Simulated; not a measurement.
**H-capped C nanocrystal (octahedron) (34 atoms): a short ab initio trajectory**

Wanted: a short trajectory of H-capped C nanocrystal (octahedron) (34 atoms) with its pair distributions.

Main program and level: unnamed code; Kohn-Sham DFT, RPBE+D4, PAW (set soft_2), plane waves.

## (1) Starting point

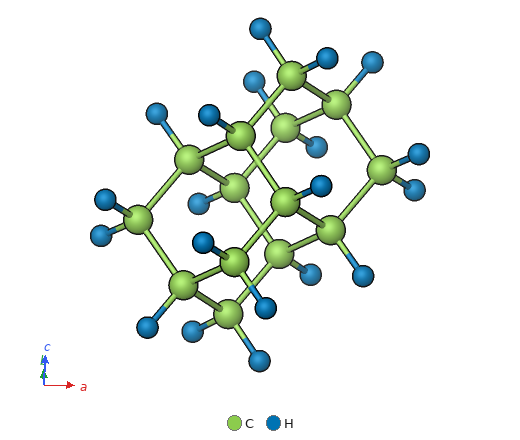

The starting structure, seen slightly off an axis (carbon green, hydrogen blue).

The cell holds 34 atoms: 14 C and 20 H. Cell: a = 15.717 Å, b = 15.717 Å, c = 15.717 Å, α = 90.0°, β = 90.0°, γ = 90.0°. It derives from C (diamond-structure). Octahedron of size parameter 4.7 Å cut from diamond-structure C (a = 3.567 Å), atoms with fewer than two neighbours dropped, broken bonds capped with H, 10 Å of vacuum; minimised with a classical potential. Regions: crystal, 14 atoms (14 C); hydrogen, 20 atoms (20 H). Vacuum lies along a, b and c.

## (2) Single point at the start

The forces at the start show how far the geometry lies from a minimum of this functional.

Contents of input.yaml:

```yaml
crystal:
  lattice:
    - [15.71737, 0.0, 0.0]
    - [0.0, 15.71737, 0.0]
    - [0.0, 0.0, 15.71737]
  atoms:
    - { symbol: C, position: [0.41477, 0.41477, 0.41477] }
    - { symbol: C, position: [0.3579, 0.47138, 0.47138] }
    - { symbol: C, position: [0.41468, 0.5281, 0.5281] }
    - { symbol: C, position: [0.47138, 0.3579, 0.47138] }
    - { symbol: C, position: [0.5281, 0.41468, 0.5281] }
    - { symbol: C, position: [0.47138, 0.47138, 0.3579] }
    - { symbol: C, position: [0.5281, 0.5281, 0.41468] }
    - { symbol: C, position: [0.4719, 0.4719, 0.58532] }
    - { symbol: C, position: [0.52862, 0.52862, 0.6421] }
    - { symbol: C, position: [0.4719, 0.58532, 0.4719] }
    - { symbol: C, position: [0.52862, 0.6421, 0.52862] }
    - { symbol: C, position: [0.58532, 0.4719, 0.4719] }
    - { symbol: C, position: [0.6421, 0.52862, 0.52862] }
    - { symbol: C, position: [0.58523, 0.58523, 0.58523] }
    - { symbol: H, position: [0.37479, 0.37479, 0.37479] }
    - { symbol: H, position: [0.31666, 0.43195, 0.51079] }
    - { symbol: H, position: [0.31666, 0.51079, 0.43195] }
    - { symbol: H, position: [0.37414, 0.56782, 0.56782] }
    - { symbol: H, position: [0.51079, 0.31666, 0.43195] }
    - { symbol: H, position: [0.43195, 0.31666, 0.51079] }
    - { symbol: H, position: [0.56782, 0.37414, 0.56782] }
    - { symbol: H, position: [0.43195, 0.51079, 0.31666] }
    - { symbol: H, position: [0.51079, 0.43195, 0.31666] }
    - { symbol: H, position: [0.56782, 0.56782, 0.37414] }
    - { symbol: H, position: [0.43218, 0.43218, 0.62586] }
    - { symbol: H, position: [0.56805, 0.48921, 0.68334] }
    - { symbol: H, position: [0.48921, 0.56805, 0.68334] }
    - { symbol: H, position: [0.43218, 0.62586, 0.43218] }
    - { symbol: H, position: [0.48921, 0.68334, 0.56805] }
    - { symbol: H, position: [0.56805, 0.68334, 0.48921] }
    - { symbol: H, position: [0.62586, 0.43218, 0.43218] }
    - { symbol: H, position: [0.68334, 0.48921, 0.56805] }
    - { symbol: H, position: [0.68334, 0.56805, 0.48921] }
    - { symbol: H, position: [0.62521, 0.62521, 0.62521] }
kpoints:
  mp_grid: { grid: [1, 1, 1] }
hamiltonian:
  xc: rpbe
  dispersion: d4
scf:
  occupations: { method: gaussian, width: 0.05 }
output:
  forces: true
```

Started as:

```console
dft run input.yaml --threads 4 --pin off --max-ram 8192MiB --backend cpu --events-out ev --progress --plain --runs-dir out
```

Numbers of over 12 decimals in the logs are rounded to 6 here.

The program printed:

```text
Engine: dft, aarch64-unknown-linux-gnu
Pseudopotentials: kind: paw
Pseudopotential: C, paw, valence charge 4, recommended cutoff 420 eV (normal), C.paw
Pseudopotential: H, paw, valence charge 1, recommended cutoff 420 eV (normal), H.paw
Functional definition: RPBE
  parameter kappa = 0.804
  parameter beta = 0.066725
  exchange = rpbe_x(kappa = kappa, mu = beta*pi^2/3)
  correlation = pbe_c(beta = beta)
Crystal: 34 atoms, lattice volume = 3882.752 Å³
Basis set: ecut = 420 eV, 75925 PW (Γ), exchange–correlation on 216×216×216 points (8 copies of the dense FFT grid, shifted against one another)
Bands: 72, of which v1, the nominal top of the filled ones, is band 38 counted from 1 (37 counted from 0)
Symmetry: 12 space group operations
Space group: R-3m (ITA 166), of the structure as read, at distance tolerance 1.6e-4 Å
k-points: 1
Non-local potential: C, projectors of the file, l = 0: 2, l = 1: 2, l = 2: 1
Non-local potential: H, projectors of the file, l = 0: 2, l = 1: 1
PAW form: soft (Blöchl's): semilocal exchange-correlation on the pseudo side does not see the compensation charge
PAW frozen core: C, regenerated for the run's functional, and the local potential with it (the file was generated under x = pbe(κ = 0.804, μ = 0.219515), c = pbe(β = 0.066725))
PAW one-centre angular grid: C, 110 points (default); XC on 64 Gauss nodes
PAW one-centre angular grid: H, 110 points (default); XC on 64 Gauss nodes
Initial density: superposition of atomic densities (neutral atoms: chi_scale 0, normalization atom), corrected by the library's trained network
Initial wavefunctions: pseudopotential atomic-orbital guess
Functional: x = rpbe, c = pbe(β = 0.066725)
SCF iter   1: F=—  HF=-3860.460312 eV  |F-HF|=—  |Δ(HF+E_count)|=         —  Δρ=2.14e-3  dr2=3.82e-1  ethr=1.77e-3  ⟨swp⟩=11.0  Hψ=498  notcnv=0  defer=14
preconditioner: auto → Resta (q_TF=auto, 1.416 Å⁻¹)  ε∞=1.2  [insulator: Δε(μ)=5.541 eV  Ē_g=12.631 eV  σ=0.050 eV  W_gap=1.00  n_scr=178 (ndim 8)  ℏωp=5.1 eV  f_vac=0.873  D(μ)=0.00/eV (n_scr^D=0)  ε∞_Penn≈1.2  vacuum switching on, ρ_ref=1.2e-2 e/Å³]
SCF iter   2: F=—  HF=-3860.319371 eV  |F-HF|=—  |Δ(HF+E_count)|=   1.41e-1  Δρ=1.33e-3  dr2=7.47e-2  ethr=5.03e-4  ⟨swp⟩=3.0  Hψ=116  notcnv=0  defer=30
SCF iter   3: F=—  HF=-3860.302584 eV  |F-HF|=—  |Δ(HF+E_count)|=   1.68e-2  Δρ=3.34e-4  dr2=1.35e-2  ethr=9.82e-5  ⟨swp⟩=2.0  Hψ=75  notcnv=0  defer=1
automatic band count: iteration 3 solves 43 bands in place of 72: the levels show a gap, and the empty bands left out lie too high to hold charge; the band table lists the bands solved (type scf.n_extra_bands for more)
SCF iter   4: F=—  HF=-3860.305831 eV  |F-HF|=—  |Δ(HF+E_count)|=   3.25e-3  Δρ=9.62e-5  dr2=2.69e-4  ethr=1.78e-5  ⟨swp⟩=3.0  Hψ=76  notcnv=0  defer=1
SCF iter   5: F=—  HF=-3860.306590 eV  |F-HF|=—  |Δ(HF+E_count)|=   7.59e-4  Δρ=2.25e-5  dr2=2.59e-5  ethr=3.54e-7  ⟨swp⟩=2.0  Hψ=84  notcnv=0  defer=1
SCF iter   6: F=—  HF=-3860.307206 eV  |F-HF|=—  |Δ(HF+E_count)|=   6.16e-4  Δρ=7.91e-6  dr2=2.18e-6  ethr=3.40e-8  ⟨swp⟩=2.0  Hψ=80  notcnv=0  defer=1
SCF iter   7: F=—  HF=-3860.307206 eV  |F-HF|=—  |Δ(HF+E_count)|=   1.90e-7  Δρ=2.03e-6  dr2=1.06e-7  ethr=2.87e-9  ⟨swp⟩=2.0  Hψ=80  notcnv=0  defer=1
SCF iter   8: F=-3860.307206 eV  HF=-3860.307206 eV  |F-HF|=4.96e-8  |Δ(HF+E_count)|=   1.76e-7  Δρ=6.64e-7  dr2=8.04e-9  ethr=1.32e-10  ⟨swp⟩=4.0  Hψ=152  notcnv=0
SCF 1 converged in 8 iterations: F = -3860.307206 eV  dr2 = 8.04e-9
  greatest PAW one-centre occupation: 0.657 electrons in one spin orbital (limit 2), on the C atom at site 12 (counted from 0), in its partial waves of l = 0
SCF converged after 8 iterations
Free energy (F): -3860.307206 eV
Harris-Foulkes:  -3860.307206 eV  (|F-HF|=4.96e-8)
Internal energy: -3860.307206 eV  (E = F + TS)
E sigma→0 (E₀):  -3860.307206 eV
Fermi energy:    -3.011970 eV
--- Per-component energies (eV) ---
  E_band       = -848.810976
  E_kinetic    = 1566.227604
  E_local      = -20248.254875  (includes V_loc(G=0)·N_el)
  E_nonlocal   = 401.969695
  E_hartree    = 9306.089191
  E_xc         = -864.936093
  E_vxc        = -1077.782263  (∫ρ·V_xc dr)
  E_paw        = -1417.781692  (= ΣΔE_a)
  E_vpaw       = -103.121506  (= ΣTr[D̂ρ^β])
  E_aug_tail   = -0.028021  (compensation charges beyond the density's cutoff)
  E_ewald      = 7401.170657
  E_disp       = -4.556270  (pairwise vdW)
  E_core_change = -0.207402  (= ΣΔE_core)
  E_smearing   = -0.000000  (= −TS)
  E_closure    = -0.000000  (closes the sum)
  Σ components = -3860.307206   (vs F -3860.307206, Δ=0.00e0)
--- Forces (eV/Å), atoms counted from 1 ---
  atom   1  C      0.17382094     0.17382094     0.17382094
  atom   2  C      0.67796301     0.00812988     0.00812988
  atom   3  C      0.15899705    -0.46510378    -0.46510378
  atom   4  C      0.00812988     0.67796301     0.00812988
  atom   5  C     -0.46510378     0.15899705    -0.46510378
  atom   6  C      0.00812988     0.00812988     0.67796301
  atom   7  C     -0.46510378    -0.46510378     0.15899705
  atom   8  C      0.46510378     0.46510378    -0.15899705
  atom   9  C     -0.00812988    -0.00812988    -0.67796301
  atom  10  C      0.46510378    -0.15899705     0.46510378
  atom  11  C     -0.00812988    -0.67796301    -0.00812988
  atom  12  C     -0.15899705     0.46510378     0.46510378
  atom  13  C     -0.67796301    -0.00812988    -0.00812988
  atom  14  C     -0.17382094    -0.17382094    -0.17382094
[...]
atom  33  H      0.19344578     0.23235589    -0.23637018
  atom  34  H      0.24559639     0.24559639     0.24559639
  max |Σ_I F_I| component: 4.16e-16 eV/Å
```

Run time: 5.7 s. Hardware: 4 threads of Arm Neoverse V2, shared host; peak memory 1.8 GiB; 21 s of CPU time.

The column dr2 measures how far the density is from self-consistency, as an energy; F and HF (Harris–Foulkes) agree once it is small.

The run gave:

* free energy: -3860.3072 eV
* free energy per atom: -113.5384 eV/atom
* SCF cycles: 8
* r.m.s. force component: 0.2967 eV/Å
* longest force: 0.6781 eV/Å
* Fermi energy: -3.012 eV

The r.m.s. force component of 0.30 eV/Å sets the starting point.

Length of the force by element:

| element | coordination | atoms | mean length of the force (eV/Å) | spread | least | most |
| --- | --- | --- | --- | --- | --- | --- |
| C | all | 14 | 0.624 | 0.132 | 0.301 | 0.678 |
| H | all | 20 | 0.405 | 0.0262 | 0.384 | 0.440 |

[end of part 1 of 3]

[Logs are printed without paths, hosts, clocks, repeated set-up lines and the standing remarks that a program may print on its own settings, such as how far it seeks lower states.]

[Hosts, paths, dates, database ids (printed as entryN), source tags and the programs' standing remarks are cut or masked in the printed files.]
